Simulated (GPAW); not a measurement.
# V2CO2 MXene monolayer: simulated STM images, part 2 of 2

Wanted: filled- and empty-state images of V2CO2 MXene monolayer, with its work function.

GPAW 26.7.0; GPAW, PAW setups; layer in a repeated cell with vacuum, relaxation of atoms and in-plane cell (the session's first sound run).

So far. Step 2 (Relaxation): The relaxation lowered the energy of the cell by 0.306 eV (energies extrapolated to zero smearing; the optimiser's log prints free energies). The largest force left on a free atom is 0.0024 eV/Å.

### 3. Plane waves, PBE (continued)

Level of this step: GPAW, PAW setups; slab in vacuum (GPAW).

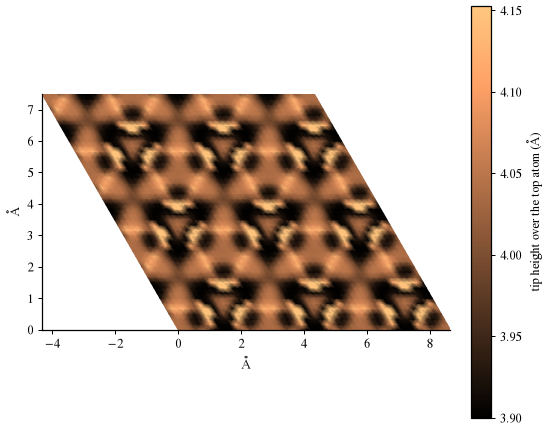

Tip height over the top atom over a1 and a2. Sample bias 0.5 V, constant current at the mean current 4.0 Å over the top atom. The cell is repeated, with its origin at the lower left corner.

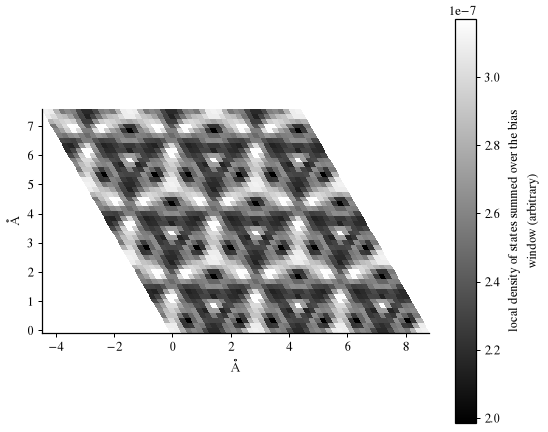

Local density of states summed over the bias window over a1 and a2. Sample bias 0.5 V, constant height 4.0 Å over the top atom. The cell is repeated, with its origin at the lower left corner.

Force by atom:

```
atom  x (eV/Å)  y (eV/Å)  z (eV/Å)    size
  O1    0.0000    0.0000   -0.0813  0.0813
  V2    0.0000    0.0000    0.0241  0.0241
  C3    0.0000    0.0000    0.0000  0.0000
  V4    0.0000    0.0000   -0.0241  0.0241
  O5    0.0000    0.0000    0.0813  0.0813
```

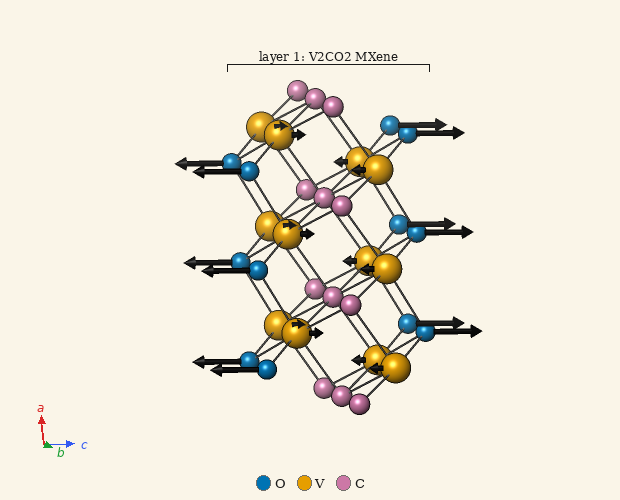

Force as arrows, the longest 0.0813 eV/Å. 3×2×1 cells are drawn. Some periodic images of atoms are drawn too.

The potential is flat to 2.4e-4 eV/Å where it is read, so the vacuum is wide enough.

### 4. A changed run

One more run, with changed settings.

Contents of run.py:

```python
import json
import numpy as np
from ase import Atoms
from gpaw import GPAW, PW

slab = Atoms(
    ['O', 'V', 'C', 'V', 'O'],
    positions=[
        [-0.00000, 1.66690, 7.00000],
        [1.44358, 0.83345, 8.02998],
        [0.00000, 0.00000, 9.22533],
        [-0.00000, 1.66690, 10.42070],
        [1.44358, 0.83345, 11.45068]],
    cell=[[2.88715, -0.0, 0.0], [-1.44358, 2.50035, 0.0], [0.0, 0.0, 18.4507]],
    pbc=[True, True, False],
    magmoms=[0.0, 2.0, 0.0, 2.0, 0.0])

slab.calc = GPAW(mode=PW(140), xc='PBE', kpts={'size': (12, 12, 1), 'gamma': True},
                 occupations={'name': 'fermi-dirac', 'width': 0.05}, nbands='160%',
                 convergence={'density': 1e-05}, maxiter=75,
                 poissonsolver={'dipolelayer': 'xy'},
                 symmetry={'tolerance': 1e-3}, txt='slab.txt')
result = {}
energy = slab.get_potential_energy()
fermi = slab.calc.get_fermi_level()
v = slab.calc.get_electrostatic_potential().mean((0, 1)) - fermi
n = slab.calc.get_pseudo_density().mean((0, 1))
L = slab.cell[2, 2]
z = np.arange(len(v)) * L / len(v)
low, high = slab.positions[:, 2].min(), slab.positions[:, 2].max()
below, above = np.interp([low - 4.8, high + 4.8], z, v)
slopes = [np.interp(x, z, np.gradient(v, z)) for x in (low - 4.8, high + 4.8)]
eps = np.array([[slab.calc.get_eigenvalues(k, s) for k in range(len(slab.calc.get_ibz_k_points()))]
                for s in range(slab.calc.get_number_of_spins())]) - fermi
top, bottom = eps[eps < 0].max(), eps[eps > 0].min()
dipole = slab.get_dipole_moment()[2]
print(f'energy {energy:.4f} eV, Fermi level {fermi:.4f} eV, dipole {dipole:.5f} e A')
print(f'potential 4.8 A off the faces, from the Fermi level: lower {below:.4f} eV, upper {above:.4f} eV')
print(f'slope of the potential there: lower {slopes[0]:.5f}, upper {slopes[1]:.5f} eV/A')
print(f'nearest levels on the mesh: {top:.4f} and {bottom:.4f} eV')
print('magnetic moment', round(slab.get_magnetic_moment(), 3))
result.update(energy=energy, fermi=fermi, dipole=dipole, below=below, above=above, slopes=slopes, edges=[top, bottom],
              z=z.tolist(), v=v.tolist(), n=n.tolist(), positions=slab.positions.tolist(),
              forces=slab.get_forces(apply_constraint=False).tolist(), moments=slab.get_magnetic_moments().tolist())
json.dump(result, open('result.json', 'w'))
```

Command:

```bash
OMP_NUM_THREADS=1 OPENBLAS_NUM_THREADS=1 python run.py
```

Output:

```text
energy 57.0305 eV, Fermi level 0.1181 eV, dipole -0.00034 e A
potential 4.8 A off the faces, from the Fermi level: lower 5.8936 eV, upper 5.9011 eV
slope of the potential there: lower -0.06895, upper 0.06892 eV/A
nearest levels on the mesh: -0.0098 and 0.0415 eV
magnetic moment -0.0
```

It took 47 s on 1 thread of Intel Xeon Platinum 8259CL at 2.50GHz (Skylake/Cascade Lake), shared host; peak memory 0.15 GiB.

The run finished. A setting was moved off its sound value on purpose, so it serves as a test and not as the result.

The fault put into the input: a cutoff far too low (ecut = 140).

Side by side:

```
                    quantity   this run  sound run  difference
sum of the site moments (μB)  -9.902e-5   6.177e-5     -1.6e-4
```

### 5. Results

| Quantity | Value |
| --- | --- |
| work function, upper and lower face | 6.650 and 6.642 eV |
| dipole along the normal | -3.3e-4 e Å |
| corrugation at -0.5 V | 0.364 Å as printed, 0.10 Å or less without short-wave noise |
| corrugation at 0.5 V | 0.253 Å as printed, 0.084 Å or less without short-wave noise |

In words: At -0.5 V and 0.5 V GPAW's map carries short-wave noise, which can't be real at this height: without waves under 1.5 Å it spans 0.10 Å against 0.36 Å printed and 0.084 Å against 0.25 Å printed. The reading below uses the filtered value, which may still be too high. The corrugation at constant current is largest at -0.5 V, where the tip height varies by 0.10 Å over the cell. Negative sample bias images filled states, positive bias empty ones. The images are of Tersoff-Hamann type: an s-wave tip, no tip-sample forces, heights closer than in a microscope. The starting lattice was a guess from atomic radii; the relaxation moved it by -4 %. The small printed dipole stands for a step of 8.3 meV from the lower to the upper face, and the probes find 7.3 meV; values this small are near the numerical noise of both. One magnetic start was tried; another order may lie lower. The layer's cell and atoms come from the relaxation; spin-orbit coupling and temperature are left out.

[Logs are printed without paths, hosts, clocks, repeated set-up lines and the standing remarks that a program may print on its own settings, such as how far it seeks lower states.]

[Hosts, paths, dates, database ids (printed as entryN), source tags and the programs' standing remarks are cut or masked in the printed files.]
